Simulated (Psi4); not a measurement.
**KF (SMILES [F][K]): PBE/def2-TZVPP**

What is the vertical ionisation energy of KF at PBE/def2-TZVPP? 

The calculation is run with Psi4 1.11.

## Step 1: The system as given

The species is KF (2 atoms), meant as a singlet with charge 0. As SMILES, `[F][K]`. Geometry: relaxed at PBE0-D4/def2-TZVP.

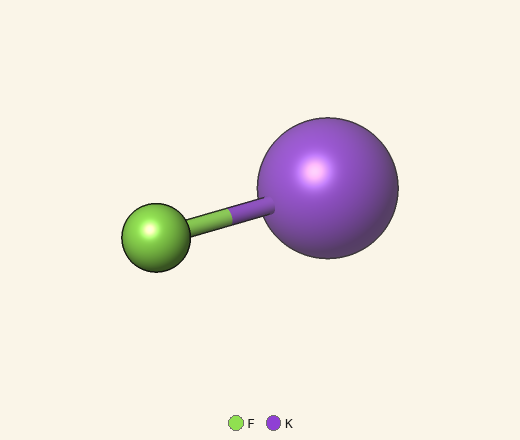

Viewed from a chosen angle; fluorine green, potassium purple.

## Step 2: Energy and gradient at PBE/def2-TZVPP

File job.in:

```
memory 1600 mb

molecule {
  0 1
  F
  K 1 r2

  r2 = 2.188322
  symmetry c1
}

set globals {
  basis                def2-TZVPP
  reference            rks
  puream               true
  e_convergence        1e-09
  d_convergence        1e-08
  scf_type             pk
  dft_radial_points    99
  dft_spherical_points 590
}

energy_value, wavefunction = gradient("pbe", return_wfn=True)
oeprop(wavefunction, "LOWDIN_CHARGES", "MULLIKEN_CHARGES", "MAYER_INDICES", title="PBE")
```

On the command line:

```sh
$ psi4 -n 1 job.in job.out
```

job.out:

```text
[...]
  Running in c1 symmetry.
[...]
  Nuclear repulsion =   41.351000001174434
[...]
  Multiplicity = 1
[...]
  Nalpha       = 14
  Nbeta        = 14
[...]
    Number of basis functions: 64
[...]
   @RKS iter   1:  -699.36108208394000   -2.49627e-01   1.13013e-02 DIIS/ADIIS
[...]
   @RKS iter  11:  -699.54589713015503    1.13687e-13   4.56865e-09 DIIS
[...]
    Orbital Energies [Eh]
    ---------------------
    Doubly Occupied:
       1A   -128.792848     2A    -24.039456     3A    -12.854743
       4A    -10.263223     5A    -10.263223     6A    -10.262211
       7A     -1.258876     8A     -0.845709     9A     -0.667334
      10A     -0.667334    11A     -0.651549    12A     -0.167947
      13A     -0.167947    14A     -0.167472
[...]
  @RKS Final Energy:  -699.54589713015503
   => Energetics <=
    Nuclear Repulsion Energy =             41.3510000011744339
    One-Electron Energy =               -1048.7198407548141859
    Two-Electron Energy =                 351.5319646919048751
    DFT Exchange-Correlation Energy =     -43.7090210684199860
    Empirical Dispersion Energy =           0.0000000000000000
    VV10 Nonlocal Energy =                  0.0000000000000000
    Total Energy =                       -699.5458971301550264
[...]
 Multipole Moments:
 ------------------------------------------------------------------------------------
     Multipole            Electronic (a.u.)      Nuclear  (a.u.)        Total (a.u.)
 ------------------------------------------------------------------------------------
 L = 1.  Multiply by 2.5417464519 to convert [e a0] to [Debye]
 Dipole X            :          0.0000000            0.0000000            0.0000000
 Dipole Y            :          0.0000000            0.0000000            0.0000000
 Dipole Z            :          2.4870073            0.7345937            3.2216010
 Magnitude           :                                                    3.2216010
[...]
  -Total Gradient:
     Atom            X                  Y                   Z
    ------   -----------------  -----------------  -----------------
       1       -0.000000000023    -0.000000000006     0.001774092901
       2        0.000000000023     0.000000000006    -0.001732923260
[...]
  Mulliken Charges: (a.u.)
   Center  Symbol    Alpha    Beta     Spin     Total
       1     F     4.84637  4.84637  0.00000 -0.69275
       2     K     9.15363  9.15363  0.00000  0.69275
   Total alpha = 14.00000, Total beta = 14.00000, Total charge =  0.00000
  Lowdin Charges: (a.u.)
   Center  Symbol    Alpha    Beta     Spin     Total
       1     F     4.78494  4.78494  0.00000 -0.56988
       2     K     9.21506  9.21506  0.00000  0.56988
  Total alpha = 14.00000, Total beta = 14.00000, Total charge =  0.00000
[...]
```

Run time: 3.9 s. Hardware: 1 thread of Intel Xeon 6975P-C (Granite Rapids), shared host; peak memory 0.44 GiB.

## Step 3: The doublet cation: the energy at UPBE/def2-TZVPP

File fk.in:

```
memory 1600 MB

molecule system {
  1 2
  F
  K 1 2.188322
  symmetry c1
}

set {
  reference            uks
  puream               true
  e_convergence        1e-09
  d_convergence        1e-08
  scf_type             pk
  dft_radial_points    99
  dft_spherical_points 590
  maxiter              100
}

e_tot = energy('pbe/def2-TZVPP')
```

On the command line:

```sh
$ psi4 -n 1 fk.in fk.out
```

fk.out:

```text
[...]
  Running in c1 symmetry.
[...]
  Nuclear repulsion =   41.351000001174434
[...]
  Multiplicity = 2
[...]
  Nalpha       = 14
  Nbeta        = 13
[...]
    Number of basis functions: 64
[...]
   @UKS iter   1:  -699.17380310757699   -6.23476e-02   2.66898e-03 DIIS/ADIIS
[...]
   @UKS iter  12:  -699.18227710455778   -1.52795e-10   2.51267e-09 DIIS
[...]
   @S^2 Observed:                7.513566990E-01
[...]
    Orbital Energies [Eh]
    ---------------------
    Alpha Occupied:
       1A   -129.048707     2A    -24.583902     3A    -13.112399
       4A    -10.521038     5A    -10.520083     6A    -10.520083
       7A     -1.518021     8A     -1.355894     9A     -0.928993
      10A     -0.918113    11A     -0.918113    12A     -0.715383
      13A     -0.633303    14A     -0.633303
    Alpha Virtual:
      15A     -0.217861    16A     -0.137370    17A     -0.136697
      18A     -0.136697    19A     -0.107949    20A     -0.107949
      21A     -0.103814    22A     -0.103814    23A     -0.086600
      24A     -0.061496    25A      0.043129    26A      0.043129
[...]
  @UKS Final Energy:  -699.18227710455778
   => Energetics <=
    Nuclear Repulsion Energy =             41.3510000011744339
    One-Electron Energy =               -1039.3876928313297867
    Two-Electron Energy =                 342.2322472586346294
    DFT Exchange-Correlation Energy =     -43.3778315330369679
    Empirical Dispersion Energy =           0.0000000000000000
    VV10 Nonlocal Energy =                  0.0000000000000000
    Total Energy =                       -699.1822771045577838
[...]
 Multipole Moments:
 ------------------------------------------------------------------------------------
     Multipole            Electronic (a.u.)      Nuclear  (a.u.)        Total (a.u.)
 ------------------------------------------------------------------------------------
 L = 1.  Multiply by 2.5417464519 to convert [e a0] to [Debye]
 Dipole X            :         -0.0000000            0.0000000           -0.0000000
 Dipole Y            :         -0.0000000            0.0000000           -0.0000000
 Dipole Z            :          0.5198515            0.7345937            1.2544452
 Magnitude           :                                                    1.2544452
[...]
```

Run time: 3.9 s. Hardware: 1 thread of Intel Xeon 6975P-C (Granite Rapids), shared host; peak memory 0.43 GiB.

## Step 4: Outcome

At PBE/def2-TZVPP:

| quantity | value |
| --- | --- |
| singlet KF: total energy | -699.54590 Eh |
| singlet KF: dipole moment | 8.19 D |
| singlet KF: HOMO energy | -4.56 eV |
| singlet KF: LUMO energy | -1.57 eV |
| singlet KF: HOMO–LUMO gap | 2.99 eV |
| singlet KF: largest force on an atom | 0.091 eV/Å |
| doublet cation: total energy | -699.18228 Eh |
| doublet cation: HOMO energy (highest over α and β) | -16.49 eV |
| doublet cation: LUMO energy (lowest over α and β) | -15.51 eV |
| doublet cation: ⟨S²⟩ | 0.751 |
| vertical ionisation energy (to the doublet cation) | 9.895 eV |

In words: The vertical ionisation energy comes to 9.89 eV (228 kcal/mol). −ε(HOMO) before ionisation, 4.56 eV, is 5.34 eV below this ionisation energy.
